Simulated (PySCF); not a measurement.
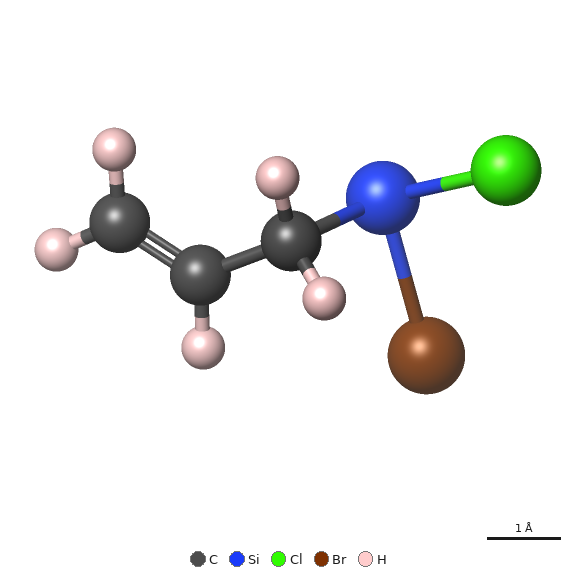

A ball-and-stick model of a molecule. Multiple sticks mark multiple bonds (one Kekulé form).

Charge −1, singlet. The geometry was computed by an optimisation with GFN2-xTB. No frequency run is at hand to confirm it as a minimum.

Question: Give the formula.

Answer: C3H5BrClSi(-), 11 atoms: 3 carbon, 5 hydrogen, 1 bromine, 1 chlorine and 1 silicon.

Question: Describe its rings.

Answer: It has no ring.

Question: Give the symmetry (Schoenflies symbol).

Answer: C1.

Question: How many bonds of each kind are drawn?

Answer: 5 C–H, 2 C–C, 1 C–Si, 1 Cl–Si, 1 Br–Si.

More results for the same structure follow; atom numbers are the same in all pictures, views and colours differ.

Shape

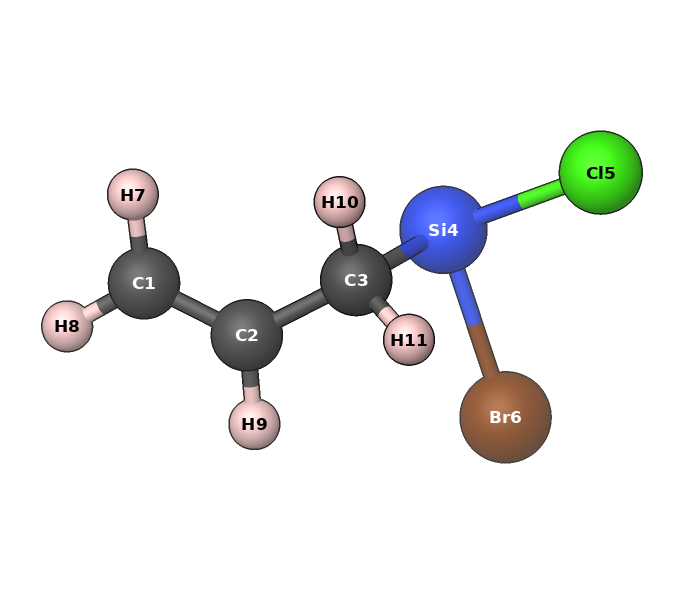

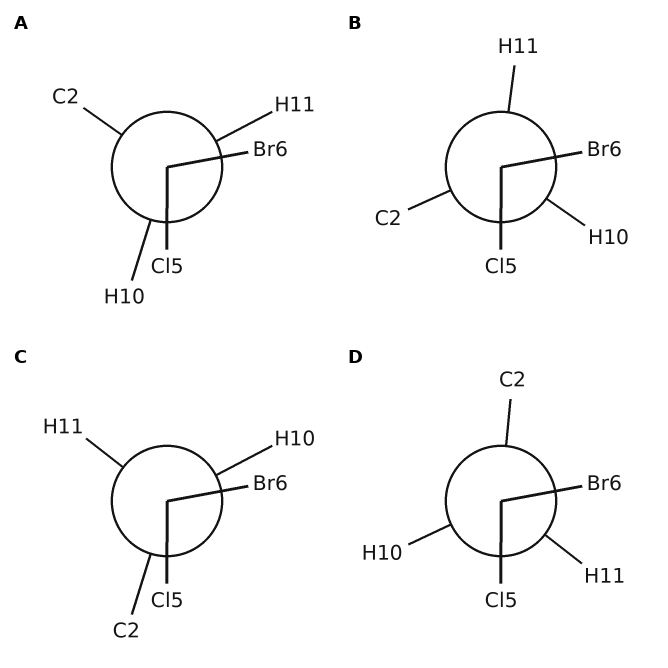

Distant atoms are faded towards the background colour. Bonds that would overlap in a projection are set slightly apart. No frequency run is at hand to confirm it as a minimum.

Question: Which Newman projection shows the view along Si4–C3, with Si4 in front?

Answer: D. The torsion angle Br6–Si4–C3–C2 is −74°, synclinal (gauche).

Spin–spin coupling

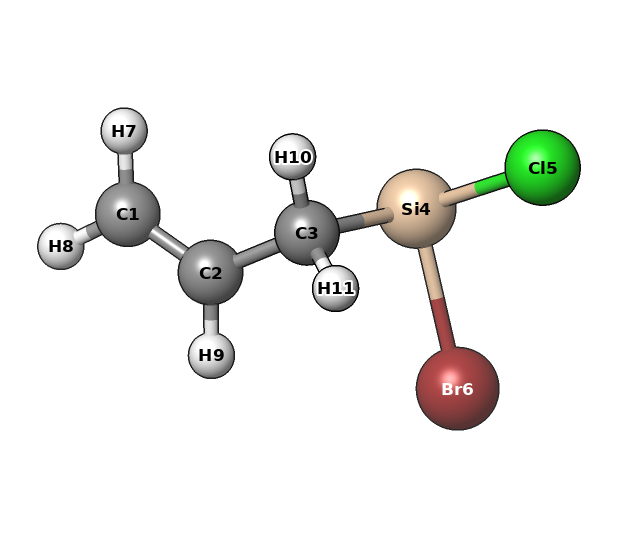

No frequency run is at hand to confirm it as a minimum. Method: B3LYP/pcJ-1 (pcSseg-1 on Br) indirect spin-spin coupling, non-relativistic, gas phase (PySCF 2.14.0). Isotopes: 13C, 1H, 29Si.

Give the spin–spin coupling constants of these pairs, with the number of bonds between them: C3/Si4, C2/Si4, Si4/H10, Si4/H9.

```
    pair  bonds apart  J (Hz)
 C3, Si4            1    23.6
 C2, Si4            2    −6.5
Si4, H10            2   −10.2
 Si4, H9            3    −2.0
```

Bond orders

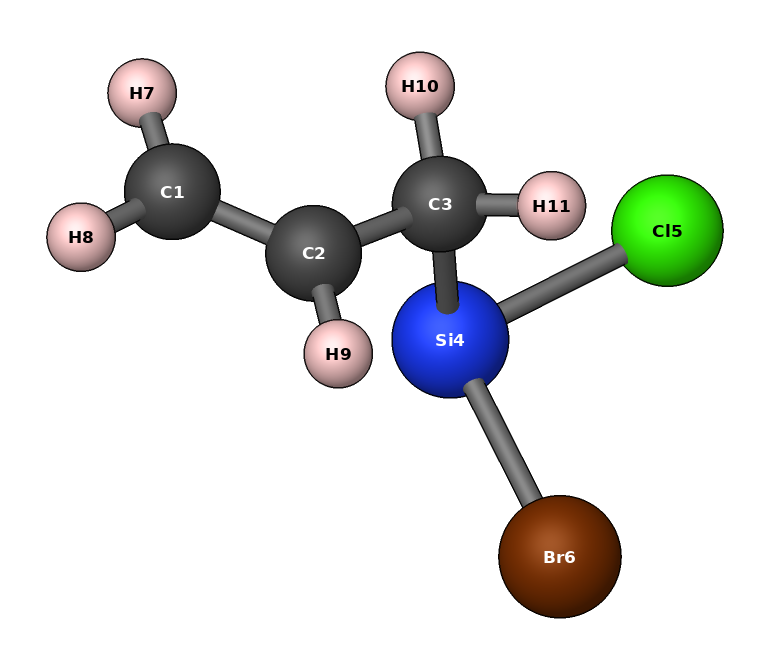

Every bond is drawn as one stick. No frequency run is at hand to confirm it as a minimum. Method: PBE0/pcSseg-1 (PySCF 2.14.0).

List the Mayer bond orders of C1–C2, C1–H7, C1–H8, C2–C3, C2–H9, C3–Si4, C3–H10, C3–H11, Si4–Cl5, Si4–Br6.

```
   bond  Mayer order  length (Å)
  C1–C2         1.93       1.327
  C1–H7         0.95       1.080
  C1–H8         0.96       1.079
  C2–C3         1.08       1.468
  C2–H9         0.96       1.085
 C3–Si4         0.78       1.954
 C3–H10         0.95       1.094
 C3–H11         0.93       1.094
Si4–Cl5         0.65       2.250
Si4–Br6         0.67       2.369
```

Quadrupole coupling

No frequency run is at hand to confirm it as a minimum. Electric field gradients from the ground-state density, PBE0/pcSseg-1 (PySCF 2.14.0), non-relativistic apart from any core potentials.

Give the largest field-gradient component, the quadrupole coupling constant and the asymmetry for 35Cl at Cl5 (Q = −81.7 mb), 79Br at Br6 (Q = 313 mb), 2H at H7 (Q = 2.86 mb), 2H at H8 (Q = 2.86 mb), 2H at H9 (Q = 2.86 mb), 2H at H10 (Q = 2.86 mb).

```csv
atom,V_zz (a.u.),e²qQ/h (MHz),η
Cl5,1.749,−33.6,0.15
Br6,3.375,248.2,0.16
H7,0.339,0.228,0.08
H8,0.343,0.230,0.07
H9,0.320,0.215,0.04
H10,0.312,0.210,0.04
```

The geometry is semi-empirical. Around Br, Si such bond lengths and angles can be off by a tenth of an ångström or more and by several degrees, and values that hang on the shape move with them.

Run times: 3 timed runs behind this (inputs of 11 atoms) took 32 to 78 s of wall time each, on one thread (processor not recorded). Of these: PBE0/pcSseg-1 NMR shielding, 32 s.
